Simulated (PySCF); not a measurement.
## Single-point calculation of GaH2Cl

The run: single-point calculation of GaH2Cl. Method and program: RPA/STO-3G, RHF (PySCF 2.14.0).

A bond length was changed on purpose from its optimised value.

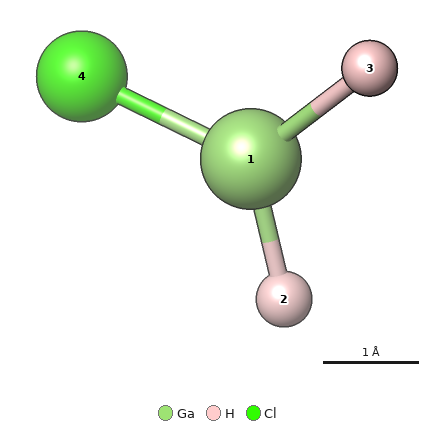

*The structure as given in the input (ball-and-stick view, seen at a tilt; atoms are numbered from 1 in the order of the input). Sticks mark near contacts.*

**Input file (job.py)**
```python
from pyscf import gto, scf
from pyscf.gw.rpa import RPA

system = gto.M(
    atom='''
Ga     0.386460    -0.339546     0.005998
H      3.342294    -0.327225     0.030035
H     -1.276056     2.793639    -0.037020
Cl    -1.621393    -3.693545     0.022495
''',
    verbose=4,
    charge=0,
    max_memory=1860,
    basis='sto-3g',
    unit='bohr',
)

myscf = scf.RHF(system)
myscf.conv_tol = 1e-10
myscf.kernel()
if not myscf.converged:
    myscf = myscf.newton().run(myscf.mo_coeff, myscf.mo_occ)

rpa = RPA(myscf, frozen=14)
rpa.kernel()
e_exx = myscf.e_tot
energy = e_exx + rpa.e_corr
print(f'total energy: {energy:.8f} hartree')
```

Launched with:
```bash
OMP_NUM_THREADS=1 python job.py
```

**Output**
```
PySCF version 2.14.0

[INPUT] num. atoms = 4
[INPUT] num. electrons = 50
[INPUT] charge = 0
[INPUT] spin (= nelec alpha-beta = 2S) = 0
[INPUT] symmetry False subgroup None
[INPUT] Mole.unit = bohr
[INPUT] Symbol           X                Y                Z      unit          X                Y                Z       unit  Magmom
[INPUT]  1 Ga     0.204505824932  -0.179680005259   0.003174004911 AA    0.386460000000  -0.339546000000   0.005998000000 Bohr   0.0
[INPUT]  2 H      1.768665816995  -0.173160012843   0.015893837530 AA    3.342294000000  -0.327225000000   0.030035000000 Bohr   0.0
[INPUT]  3 H     -0.675259755058   1.478330094337  -0.019590140348 AA   -1.276056000000   2.793639000000  -0.037020000000 Bohr   0.0
[INPUT]  4 Cl    -0.858004225545  -1.954539841508   0.011903841360 AA   -1.621393000000  -3.693545000000   0.022495000000 Bohr   0.0

nuclear repulsion = 159.670876604152
number of shells = 15
number of NR pGTOs = 87
number of NR cGTOs = 29
basis = sto-3g
ecp = {}

******** <class 'pyscf.scf.hf.RHF'> ********
method = RHF
initial guess = minao
damping factor = 0
level_shift factor = 0
DIIS = <class 'pyscf.scf.diis.CDIIS'>
diis_start_cycle = 1
diis_space = 8
diis_damp = 0
SCF conv_tol = 1e-10
SCF conv_tol_grad = None
SCF max_cycles = 50
direct_scf = True
direct_scf_tol = 1e-13
Set gradient conv threshold to 1e-05
Initial guess from minao.
init E= -2353.72555212998
  HOMO = -0.518342133796913  LUMO = -0.209235326913641  gap/eV = 8.41122
cycle= 1 E= -2356.55800099192  delta_E= -2.83  |g|= 0.336  |ddm|= 2.09
  HOMO = -0.131583243714702  LUMO = 0.185850370102131  gap/eV = 8.63781
cycle= 2 E= -2356.61880159636  delta_E= -0.0608  |g|= 0.0677  |ddm|= 0.826
  HOMO = -0.269658949188322  LUMO = 0.156273794408565  gap/eV = 11.59022
cycle= 3 E= -2356.62274197281  delta_E= -0.00394  |g|= 0.0294  |ddm|= 0.206
  HOMO = -0.297344342087535  LUMO = 0.153889302444589  gap/eV = 12.27869
cycle= 4 E= -2356.62367053449  delta_E= -0.000929  |g|= 0.00833  |ddm|= 0.136
  HOMO = -0.301847987571386  LUMO = 0.152458769820495  gap/eV = 12.36232
cycle= 5 E= -2356.62379201928  delta_E= -0.000121  |g|= 0.00281  |ddm|= 0.0522
  HOMO = -0.301491227923275  LUMO = 0.152738766019794  gap/eV = 12.36023
cycle= 6 E= -2356.62380902568  delta_E= -1.7e-05  |g|= 0.00116  |ddm|= 0.0217
  HOMO = -0.301638819613934  LUMO = 0.152720511592771  gap/eV = 12.36375
cycle= 7 E= -2356.6238120874  delta_E= -3.06e-06  |g|= 0.0008  |ddm|= 0.00588
  HOMO = -0.301753155887102  LUMO = 0.152805959876174  gap/eV = 12.36918
cycle= 8 E= -2356.62381480402  delta_E= -2.72e-06  |g|= 0.000405  |ddm|= 0.00803
  HOMO = -0.301891863618624  LUMO = 0.152844847302578  gap/eV = 12.37402
cycle= 9 E= -2356.62381561112  delta_E= -8.07e-07  |g|= 0.000189  |ddm|= 0.00503
  HOMO = -0.30195482639933  LUMO = 0.152862775494361  gap/eV = 12.37622
cycle= 10 E= -2356.62381576753  delta_E= -1.56e-07  |g|= 5.27e-05  |ddm|= 0.00262
  HOMO = -0.301955812572496  LUMO = 0.152862404150614  gap/eV = 12.37623
cycle= 11 E= -2356.62381577482  delta_E= -7.28e-09  |g|= 1.67e-05  |ddm|= 0.00051
  HOMO = -0.30195770330352  LUMO = 0.15286209677825  gap/eV = 12.37628
cycle= 12 E= -2356.62381577538  delta_E= -5.68e-10  |g|= 4.3e-06  |ddm|= 0.000138
  HOMO = -0.301958148398977  LUMO = 0.152861961111718  gap/eV = 12.37629
cycle= 13 E= -2356.62381577542  delta_E= -3.55e-11  |g|= 1.97e-06  |ddm|= 2.74e-05
  HOMO = -0.30195802229346  LUMO = 0.152861945147194  gap/eV = 12.37628
```

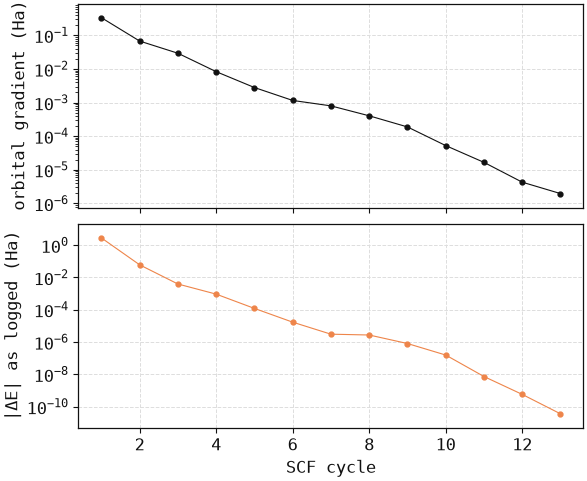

*Convergence of the self-consistent field: orbital gradient and size of the energy change against the SCF cycle.*

The residual falls at every step.

```
Extra cycle  E= -2356.62381577543  delta_E= -8.19e-12  |g|= 1.64e-06  |ddm|= 6.45e-06
converged SCF energy = -2356.62381577543

******** <class 'pyscf.gw.rpa.RPA'> ********
method = RPA
nocc = 11  nmo = 15
frozen orbitals = 14
mem_avail = 1734.39  mem_blk = 0.01  auxlen = 217

******** <class 'pyscf.df.df.DF'> ********
auxbasis = auxmol.basis = {'Ga': 'def2-svp-ri', 'H': 'def2-svp-ri', 'Cl': 'def2-svp-ri'}
Lowest orbital energy difference:  4.5482e-01
E(RPA) = -2358.35521976222  E_corr = -0.0705962978858432  E_hf = -2358.28462346434
total energy: -2356.69441207 hartree
```

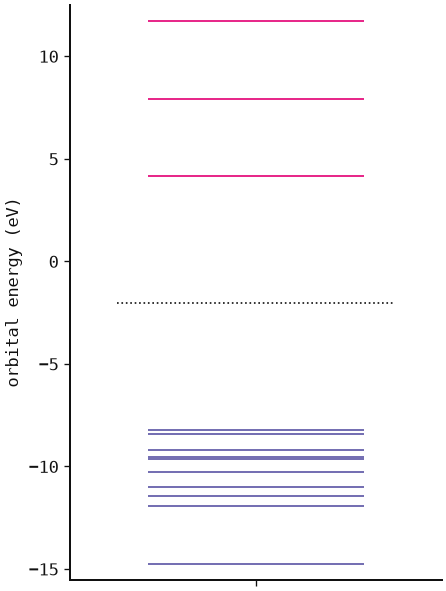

*Orbital energies near the frontier (SCF reference); the dotted line parts filled from empty levels, and levels within 0.02 eV of each other stand side by side.*

Highest filled −8.22 eV, lowest empty 4.16 eV, 12.38 eV apart.

**Key numbers**

| quantity | value |
| --- | --- |
| outcome | converged |
| total energy | −2356.694412 hartree |
| SCF energy | −2356.623816 hartree |
| correlation energy | −0.070596 hartree |
| basis functions | 29 |
| HOMO of the SCF reference | −8.22 eV |
| LUMO of the SCF reference | 4.16 eV |
| hardware | 1 thread of Arm Neoverse V2, 24 GiB of memory available, shared host |
| wall time | 0.7 s |
| peak memory | 0.12 GiB |
